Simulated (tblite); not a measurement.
# Geometry relaxation of C5H4FN3

The run: geometry relaxation of C5H4FN3, SMILES C#Cc1nc(CF)n[nH]1. Method and program: GFN2-xTB geometry optimisation, gas phase (tblite 0.8.0).

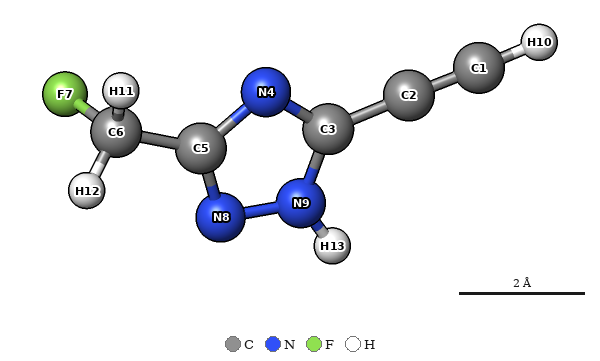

Fig. 1: The input geometry (ball-and-stick view, seen at a tilt; atoms are numbered from 1 in the order of the input).

**Input file**
```
{"job": {"xc": "GFN2-xTB", "basis": "xTB", "kind": "relax"}, "charge": 0, "multiplicity": 1}
C      3.582600     0.190800    -0.325700
C      2.388700     0.034700    -0.188800
C      1.007800    -0.162100    -0.005300
N      0.079100     0.769600    -0.199800
C     -1.097000     0.096400     0.088700
C     -2.429900     0.761000    -0.013000
F     -3.000000     0.570100    -1.236400
N     -0.930000    -1.176800     0.463400
N      0.403400    -1.324000     0.372600
H      4.614200     0.353300    -0.455300
H     -2.329400     1.838900     0.139000
H     -3.114800     0.367400     0.748600
H      0.820900    -2.212400     0.594400
```

The first line tells a small driver script what to run in tblite; the rest is the geometry in Å.

Hardware: 1 CPU thread, shared host.

Launched with:
```bash
OMP_NUM_THREADS=1 python <driver script> task.json out
```

**The program's output**
```
step      E/eV     max force
  0    -711.96513    1.958
  1    -712.00779    3.013
  2    -712.01601    2.164
  3    -712.04864    0.385
  4    -712.05232    0.221
  5    -712.05531    0.255
  6    -712.05771    0.099
  7    -712.05817    0.079
  8    -712.05865    0.057
  9    -712.05898    0.060
 10    -712.05917    0.039
 11    -712.05924    0.018
 12    -712.05928    0.017
 13    -712.05931    0.014
 14    -712.05933    0.015
 15    -712.05935    0.016
 16    -712.05940    0.027
 17    -712.05947    0.038
 18    -712.05955    0.036
 19    -712.05964    0.025
 20    -712.05973    0.025
 21    -712.05983    0.031
 22    -712.05993    0.035
 23    -712.06000    0.023
 24    -712.06003    0.011
 25    -712.06005    0.011
 26    -712.06007    0.012
 27    -712.06008    0.009
 28    -712.06009    0.007
 29    -712.06009    0.009
 30    -712.06010    0.011
 31    -712.06011    0.008
 32    -712.06011    0.007
 33    -712.06012    0.005
 34    -712.06012    0.006
 35    -712.06012    0.006
 36    -712.06013    0.006
 37    -712.06013    0.006
 38    -712.06013    0.007
 39    -712.06014    0.007
 40    -712.06014    0.005
 41    -712.06014    0.005
 42    -712.06015    0.006
 43    -712.06015    0.005
 44    -712.06015    0.005
 45    -712.06015    0.004
 46    -712.06016    0.005
 47    -712.06016    0.008
 48    -712.06017    0.011
 49    -712.06018    0.011
 50    -712.06020    0.011
 51    -712.06021    0.016
 52    -712.06023    0.017
 53    -712.06025    0.014
 54    -712.06027    0.012
 55    -712.06029    0.010
 56    -712.06030    0.008
 57    -712.06031    0.008
 58    -712.06031    0.008
 59    -712.06032    0.008
 60    -712.06033    0.008
 61    -712.06034    0.008
 62    -712.06034    0.005
 63    -712.06035    0.009
 64    -712.06036    0.013
 65    -712.06037    0.014
 66    -712.06039    0.019
 67    -712.06040    0.032
 68    -712.06042    0.013
 69    -712.06043    0.013
 70    -712.06044    0.010
 71    -712.06044    0.008
 72    -712.06045    0.007
 73    -712.06046    0.005
 74    -712.06046    0.007
 75    -712.06047    0.010
 76    -712.06048    0.012
 77    -712.06049    0.008
 78    -712.06050    0.008
 79    -712.06051    0.008
 80    -712.06052    0.009
 81    -712.06053    0.008
 82    -712.06053    0.004
 83    -712.06053    0.003
```

**Trajectory as extended XYZ (Å, eV, eV/Å), 12 frames, from step=0 to step=83**
```
13
Properties=species:S:1:pos:R:3:forces:R:3 step=0 energy=-711.96513
C     3.5826    0.1908   -0.3257   -1.0950  -0.1250   0.1220
C     2.3887    0.0347   -0.1888    1.0380  -0.1050   0.0000
C     1.0078   -0.1621   -0.0053   -0.6470   0.3460  -0.1800
N     0.0791    0.7696   -0.1998   -1.0530  -1.5250   0.5190
C    -1.0970    0.0964    0.0887    0.7460   0.0620  -0.0240
C    -2.4299    0.7610   -0.0130    0.1540   0.1050   0.5890
F    -3.0000    0.5701   -1.2364   -0.0960  -0.1050  -0.2300
N    -0.9300   -1.1768    0.4634    0.8730   1.5910  -0.7360
N     0.4034   -1.3240    0.3726   -0.0330  -0.0610   0.1740
H     4.6142    0.3533   -0.4553   -0.1320  -0.0160   0.0030
H    -2.3294    1.8389    0.1390    0.1310   0.0920  -0.1300
H    -3.1148    0.3674    0.7486    0.0000  -0.1760  -0.1350
H     0.8209   -2.2124    0.5944    0.1140  -0.0800   0.0270
13
Properties=species:S:1:pos:R:3:forces:R:3 step=7 energy=-712.05817
C     3.5610    0.1907   -0.3240    0.0010   0.0030  -0.0020
C     2.3818    0.0187   -0.1790   -0.0250  -0.0010   0.0030
C     0.9982   -0.1552   -0.0148   -0.0160  -0.0110   0.0280
N     0.0617    0.7548   -0.1958    0.0010   0.0160  -0.0020
C    -1.0875    0.1083    0.0883   -0.0100   0.0100  -0.0060
C    -2.4228    0.7671    0.0056    0.0370  -0.0200  -0.0040
F    -2.9933    0.5622   -1.2300    0.0220  -0.0190  -0.0060
N    -0.9061   -1.1500    0.4406   -0.0400   0.0040   0.0290
N     0.4146   -1.3187    0.3783   -0.0620   0.0260  -0.0420
H     4.5903    0.3477   -0.4530    0.0030  -0.0150   0.0020
H    -2.3150    1.8492    0.1283    0.0150  -0.0240   0.0050
H    -3.1140    0.3456    0.7421    0.0460  -0.0120   0.0060
H     0.8265   -2.2136    0.5956    0.0260   0.0420  -0.0130
13
Properties=species:S:1:pos:R:3:forces:R:3 step=15 energy=-712.05935
C     3.5576    0.1898   -0.3235   -0.0030  -0.0060   0.0010
C     2.3785    0.0175   -0.1775    0.0090   0.0080  -0.0040
C     0.9950   -0.1532   -0.0141   -0.0030   0.0060   0.0110
N     0.0604    0.7588   -0.1941    0.0000  -0.0030   0.0010
C    -1.0878    0.1112    0.0889    0.0090  -0.0030  -0.0030
C    -2.4209    0.7663    0.0048    0.0030  -0.0020   0.0070
F    -2.9883    0.5565   -1.2315    0.0000  -0.0020   0.0150
N    -0.9099   -1.1476    0.4408    0.0010   0.0070   0.0000
N     0.4101   -1.3164    0.3744   -0.0020   0.0050  -0.0080
H     4.5876    0.3418   -0.4521    0.0040  -0.0100   0.0010
H    -2.3129    1.8477    0.1284   -0.0120  -0.0060  -0.0080
H    -3.1048    0.3406    0.7449   -0.0060   0.0020  -0.0080
H     0.8312   -2.2062    0.5930   -0.0010   0.0060  -0.0050
13
Properties=species:S:1:pos:R:3:forces:R:3 step=22 energy=-712.05993
C     3.5624    0.1765   -0.3210    0.0220   0.0000  -0.0020
C     2.3798    0.0291   -0.1781   -0.0250  -0.0150   0.0200
C     0.9962   -0.1389   -0.0103    0.0100   0.0050  -0.0210
N     0.0594    0.7715   -0.1848    0.0030   0.0290  -0.0010
C    -1.0870    0.1193    0.0927   -0.0180   0.0100  -0.0010
C    -2.4258    0.7633    0.0070    0.0140  -0.0110  -0.0030
F    -2.9899    0.5384   -1.2275   -0.0180  -0.0080  -0.0140
N    -0.9063   -1.1414    0.4346    0.0010  -0.0210   0.0100
N     0.4136   -1.3070    0.3669    0.0060   0.0010   0.0100
H     4.5948    0.3115   -0.4491    0.0040   0.0000  -0.0030
H    -2.3335    1.8465    0.1217    0.0130   0.0090   0.0070
H    -3.1054    0.3345    0.7487   -0.0100  -0.0020   0.0060
H     0.8374   -2.1965    0.5815   -0.0010   0.0030  -0.0070
13
Properties=species:S:1:pos:R:3:forces:R:3 step=30 energy=-712.06010
C     3.5642    0.1717   -0.3200    0.0050   0.0010   0.0010
C     2.3809    0.0308   -0.1751   -0.0100   0.0040   0.0010
C     0.9964   -0.1333   -0.0104    0.0020  -0.0020  -0.0030
N     0.0581    0.7764   -0.1831    0.0020   0.0050   0.0000
C    -1.0876    0.1212    0.0932   -0.0040   0.0020  -0.0030
C    -2.4278    0.7615    0.0069    0.0050  -0.0010   0.0010
F    -2.9939    0.5324   -1.2265   -0.0040   0.0000  -0.0020
N    -0.9046   -1.1397    0.4340   -0.0020  -0.0070  -0.0010
N     0.4154   -1.3025    0.3662    0.0000  -0.0040   0.0040
H     4.5972    0.3025   -0.4484    0.0000  -0.0010   0.0010
H    -2.3360    1.8451    0.1202    0.0030   0.0060  -0.0020
H    -3.1068    0.3335    0.7501   -0.0010  -0.0010   0.0040
H     0.8401   -2.1927    0.5752    0.0040  -0.0010   0.0000
13
Properties=species:S:1:pos:R:3:forces:R:3 step=37 energy=-712.06013
C     3.5640    0.1711   -0.3189    0.0010   0.0010   0.0000
C     2.3804    0.0330   -0.1742   -0.0020  -0.0030  -0.0010
C     0.9961   -0.1326   -0.0105    0.0020   0.0020   0.0030
N     0.0572    0.7763   -0.1833    0.0010   0.0020  -0.0030
C    -1.0881    0.1201    0.0920   -0.0010   0.0020   0.0010
C    -2.4279    0.7615    0.0068   -0.0010  -0.0010   0.0000
F    -2.9966    0.5320   -1.2253   -0.0010  -0.0020  -0.0020
N    -0.9043   -1.1407    0.4332    0.0010  -0.0010  -0.0020
N     0.4160   -1.3022    0.3665    0.0010  -0.0010  -0.0040
H     4.5972    0.3005   -0.4478    0.0000   0.0010   0.0020
H    -2.3345    1.8452    0.1186    0.0020   0.0000   0.0000
H    -3.1060    0.3347    0.7514   -0.0020   0.0020   0.0050
H     0.8422   -2.1922    0.5737   -0.0010   0.0000   0.0020
13
Properties=species:S:1:pos:R:3:forces:R:3 step=45 energy=-712.06015
C     3.5642    0.1713   -0.3174    0.0000  -0.0010   0.0000
C     2.3803    0.0340   -0.1741    0.0000  -0.0010   0.0000
C     0.9959   -0.1317   -0.0111    0.0010   0.0000   0.0020
N     0.0564    0.7768   -0.1834    0.0010  -0.0010  -0.0030
C    -1.0886    0.1192    0.0905    0.0000   0.0010   0.0040
C    -2.4282    0.7611    0.0072    0.0010   0.0020  -0.0010
F    -3.0005    0.5295   -1.2228   -0.0030  -0.0030   0.0000
N    -0.9040   -1.1419    0.4300    0.0000   0.0000   0.0020
N     0.4165   -1.3023    0.3639    0.0000  -0.0010  -0.0010
H     4.5977    0.2991   -0.4453   -0.0010   0.0020   0.0010
H    -2.3321    1.8449    0.1159   -0.0020   0.0030  -0.0010
H    -3.1053    0.3381    0.7552    0.0030   0.0000   0.0000
H     0.8434   -2.1912    0.5737   -0.0010  -0.0010  -0.0030
13
Properties=species:S:1:pos:R:3:forces:R:3 step=52 energy=-712.06023
C     3.5653    0.1709   -0.3119   -0.0070   0.0050   0.0050
C     2.3807    0.0328   -0.1738    0.0120   0.0060  -0.0010
C     0.9960   -0.1324   -0.0144   -0.0030  -0.0040  -0.0060
N     0.0569    0.7768   -0.1861    0.0000  -0.0070   0.0060
C    -1.0885    0.1192    0.0865    0.0060  -0.0030   0.0020
C    -2.4277    0.7630    0.0083   -0.0060  -0.0020   0.0020
F    -3.0153    0.5147   -1.2114    0.0070   0.0070   0.0050
N    -0.9044   -1.1430    0.4231    0.0000   0.0100   0.0010
N     0.4160   -1.3039    0.3569   -0.0020   0.0040   0.0010
H     4.5991    0.3026   -0.4329   -0.0010  -0.0030  -0.0030
H    -2.3292    1.8483    0.1028    0.0010  -0.0130  -0.0110
H    -3.0968    0.3509    0.7695    0.0010   0.0010   0.0020
H     0.8435   -2.1929    0.5656   -0.0070   0.0000  -0.0040
13
Properties=species:S:1:pos:R:3:forces:R:3 step=60 energy=-712.06033
C     3.5669    0.1734   -0.3020   -0.0050  -0.0010  -0.0020
C     2.3815    0.0340   -0.1738    0.0030   0.0010   0.0010
C     0.9961   -0.1327   -0.0197   -0.0010  -0.0020   0.0010
N     0.0572    0.7773   -0.1879    0.0010  -0.0010   0.0080
C    -1.0883    0.1194    0.0834    0.0030  -0.0030  -0.0050
C    -2.4272    0.7641    0.0106   -0.0020   0.0010   0.0000
F    -3.0329    0.4938   -1.1951    0.0020  -0.0020  -0.0020
N    -0.9048   -1.1439    0.4151    0.0020   0.0040   0.0040
N     0.4154   -1.3051    0.3478    0.0000  -0.0020  -0.0030
H     4.6016    0.3035   -0.4180   -0.0030   0.0010  -0.0010
H    -2.3244    1.8504    0.0812    0.0000   0.0000  -0.0010
H    -3.0859    0.3689    0.7897   -0.0040   0.0050   0.0000
H     0.8405   -2.1963    0.5510    0.0040  -0.0020  -0.0020
13
Properties=species:S:1:pos:R:3:forces:R:3 step=67 energy=-712.06040
C     3.5667    0.1755   -0.2967   -0.0280  -0.0080   0.0020
C     2.3808    0.0354   -0.1723    0.0320  -0.0010   0.0000
C     0.9960   -0.1329   -0.0202   -0.0040   0.0080   0.0030
N     0.0575    0.7784   -0.1822   -0.0070   0.0100   0.0010
C    -1.0881    0.1192    0.0849   -0.0120   0.0030  -0.0010
C    -2.4266    0.7654    0.0118    0.0020   0.0000   0.0040
F    -3.0425    0.4732   -1.1836    0.0030   0.0030   0.0010
N    -0.9047   -1.1460    0.4091   -0.0040  -0.0090  -0.0010
N     0.4153   -1.3073    0.3396    0.0010  -0.0050   0.0030
H     4.6015    0.3042   -0.4090    0.0150   0.0070  -0.0050
H    -2.3200    1.8523    0.0620    0.0030   0.0050  -0.0090
H    -3.0815    0.3892    0.8033    0.0020  -0.0070   0.0020
H     0.8414   -2.1998    0.5357   -0.0020  -0.0040   0.0010
13
Properties=species:S:1:pos:R:3:forces:R:3 step=75 energy=-712.06047
C     3.5666    0.1761   -0.2953    0.0020   0.0030   0.0000
C     2.3811    0.0353   -0.1693   -0.0040   0.0000   0.0050
C     0.9958   -0.1331   -0.0173   -0.0020   0.0020   0.0010
N     0.0572    0.7790   -0.1752    0.0000   0.0060  -0.0020
C    -1.0888    0.1181    0.0870    0.0000   0.0040  -0.0010
C    -2.4259    0.7667    0.0124    0.0010  -0.0020  -0.0020
F    -3.0462    0.4622   -1.1777   -0.0010   0.0010   0.0050
N    -0.9056   -1.1488    0.4047   -0.0020   0.0020  -0.0040
N     0.4145   -1.3094    0.3356   -0.0010  -0.0020   0.0020
H     4.6012    0.3088   -0.4076    0.0010  -0.0010  -0.0040
H    -2.3151    1.8541    0.0480   -0.0030  -0.0060   0.0020
H    -3.0793    0.4009    0.8105    0.0060   0.0030  -0.0050
H     0.8401   -2.2030    0.5266    0.0020  -0.0090   0.0030
13
Properties=species:S:1:pos:R:3:forces:R:3 step=83 energy=-712.06053
C     3.5672    0.1787   -0.2887    0.0010   0.0020   0.0000
C     2.3820    0.0364   -0.1617   -0.0020  -0.0020   0.0010
C     0.9964   -0.1333   -0.0138    0.0010  -0.0010   0.0000
N     0.0587    0.7805   -0.1678    0.0010   0.0010  -0.0010
C    -1.0884    0.1178    0.0843    0.0000   0.0010   0.0010
C    -2.4247    0.7684    0.0124    0.0020   0.0000   0.0010
F    -3.0626    0.4398   -1.1615   -0.0010   0.0000  -0.0010
N    -0.9070   -1.1518    0.3918   -0.0010  -0.0010   0.0000
N     0.4134   -1.3126    0.3266   -0.0010   0.0000   0.0000
H     4.6016    0.3125   -0.4018    0.0000  -0.0010  -0.0010
H    -2.3099    1.8557    0.0235    0.0000   0.0010  -0.0010
H    -3.0683    0.4233    0.8274   -0.0010  -0.0010   0.0010
H     0.8372   -2.2085    0.5117    0.0010   0.0010   0.0000
```

**Results in brief**

| quantity | value |
| --- | --- |
| outcome | converged |
| total energy | −712.0605 eV |
| peak memory | 0.18 GiB |

Timing: the GFN2-xTB geometry optimisation behind this (13 atoms in its input) took 0.44 s (wall time) on one thread of Arm Neoverse V1. The machine was shared, so the time is rough.
